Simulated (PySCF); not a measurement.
## Excited-state calculation of CH6GeNOP

The run: excited-state calculation of CH6GeNOP, SMILES O=C[NH][GeH2][PH2]. Method and program: TDDFT OLYP/def2-SVPD, vertical, IEF-PCM chloroform (non-equilibrium linear response), core orbitals frozen in the response (PySCF 2.14.0).

The geometry comes from this level: GFN2-xTB. It belongs to a series of runs on one base structure; here: solvent chloroform; OLYP/def2-SVPD; 3 states; conv 1e-06.

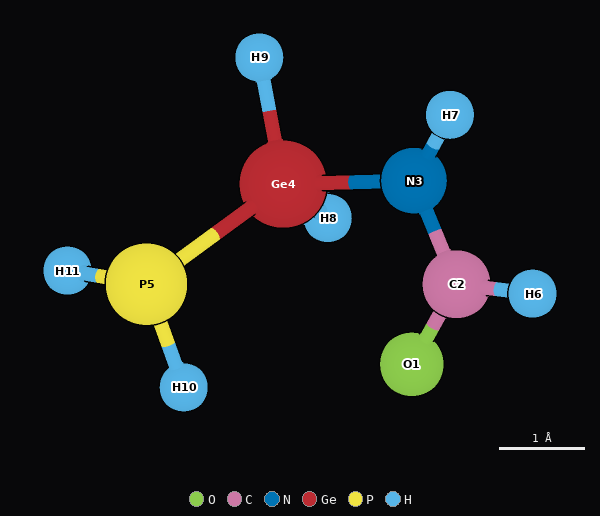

*The structure as given in the input (ball-and-stick view, seen at a tilt; atoms are numbered from 1 in the order of the input). Sticks mark near contacts.*

The input
```
{"job": {"kind": "uv", "xc": "OLYP", "basis": "def2-SVPD", "solvent": "chloroform", "nstates": 3, "ntriplets": 0, "tda": false, "scf": {"conv": 1e-06}}, "charge": 0, "multiplicity": 1}
O      1.069369    -1.015078    -1.065162
C      1.725496    -0.364230    -0.275328
N      1.158679     0.620813     0.413789
Ge    -0.671142     0.753865    -0.010400
P     -1.703242    -1.160647     0.725790
H      2.795780    -0.557408    -0.097816
H      1.698758     1.141000     1.085763
H     -0.668939     1.194778    -1.453798
H     -1.016603     1.982024     0.820356
H     -1.429076    -1.849044    -0.443769
H     -2.953655    -0.743400     0.274613
```

The first line tells a small driver script what to run in PySCF; the rest is the geometry in Å.

Hardware: 1 CPU thread, shared host.

Command:
```bash
OMP_NUM_THREADS=1 python <driver script> task.json out
```

The program's output
```
final grid: 90608 points
cycle   1  E = -2589.9808900421  dE = -2.568e-02  |g| = 8.815e-01  |ddm| = 4.335e+00
cycle   2  E = -2588.7174610288  dE =  1.263e+00  |g| = 2.421e+00  |ddm| = 7.135e+00
cycle   3  E = -2590.0907006220  dE = -1.373e+00  |g| = 4.387e-01  |ddm| = 6.876e+00
cycle   4  E = -2590.1234358467  dE = -3.274e-02  |g| = 2.020e-01  |ddm| = 5.794e-01
cycle   5  E = -2590.1314474975  dE = -8.012e-03  |g| = 6.686e-02  |ddm| = 2.603e-01
cycle   6  E = -2590.1322711425  dE = -8.236e-04  |g| = 1.238e-02  |ddm| = 8.587e-02
cycle   7  E = -2590.1323072086  dE = -3.607e-05  |g| = 2.763e-03  |ddm| = 2.174e-02
cycle   8  E = -2590.1323095807  dE = -2.372e-06  |g| = 6.648e-04  |ddm| = 6.145e-03
cycle   9  E = -2590.1323097220  dE = -1.413e-07  |g| = 1.805e-04  |ddm| = 1.646e-03
converged SCF energy = -2590.1323097220

Static polarisability (au): isotropic 105.043, principal 90.859 106.051 118.219

Singlet excitations
state   eV       nm        f      main configurations
  1   5.2661    235.4   0.01121   H->L 0.93
  2   5.5960    221.6   0.03804   H-1->L 0.65, H-2->L 0.18, H->L+1 0.10
  3   5.6167    220.7   0.00948   H->L+1 0.86
```

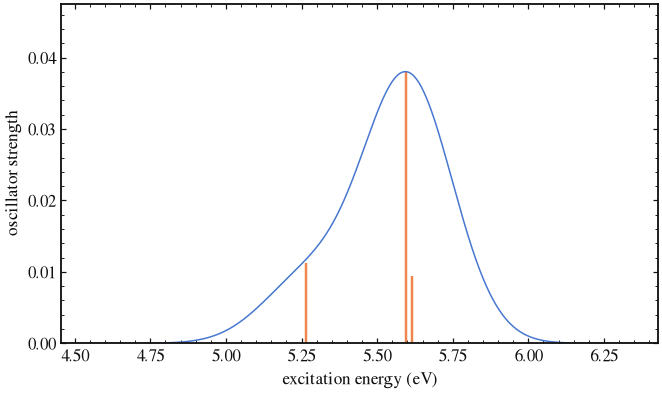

*Computed excitations as sticks (degenerate states added up, dark ones marked on the axis), with a Gaussian envelope of 0.35 eV full width at half maximum, scaled to the tallest.*

Of the 3 states the lowest lies at 5.27 eV (f = 0.011); the strongest line is at 5.60 eV, or 222 nm (f = 0.038).

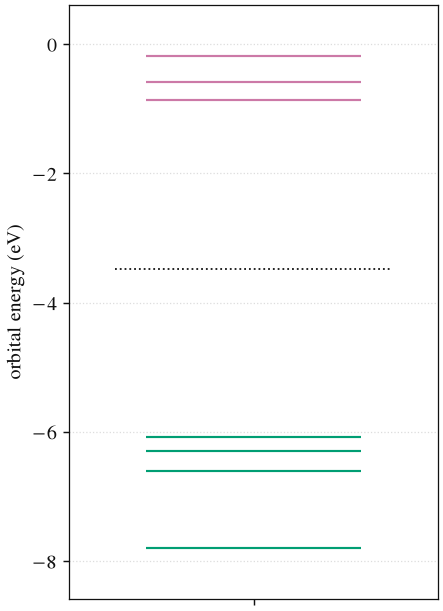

*Orbital energies near the frontier; the dotted line parts filled from empty levels, and levels within 0.02 eV of each other stand side by side.*

Highest filled −6.08 eV, lowest empty −0.87 eV, 5.21 eV apart.

Key numbers

- outcome: converged
- total energy: −2590.132310 hartree
- HOMO: −6.08 eV
- LUMO: −0.87 eV
- dipole moment: 3.07 D
- mean polarisability: 105.04 a.u.
- lowest excitation: 5.27 eV
- wall time: 12 s
- peak memory: 0.73 GiB

Settings chosen away from the usual ones: solvent chloroform; OLYP/def2-SVPD; 3 states; conv 1e-06. Spin–orbit coupling is left out, which matters for the heavy atoms.

Hardware used: one thread of Arm Neoverse V1. The machine was shared with other jobs.
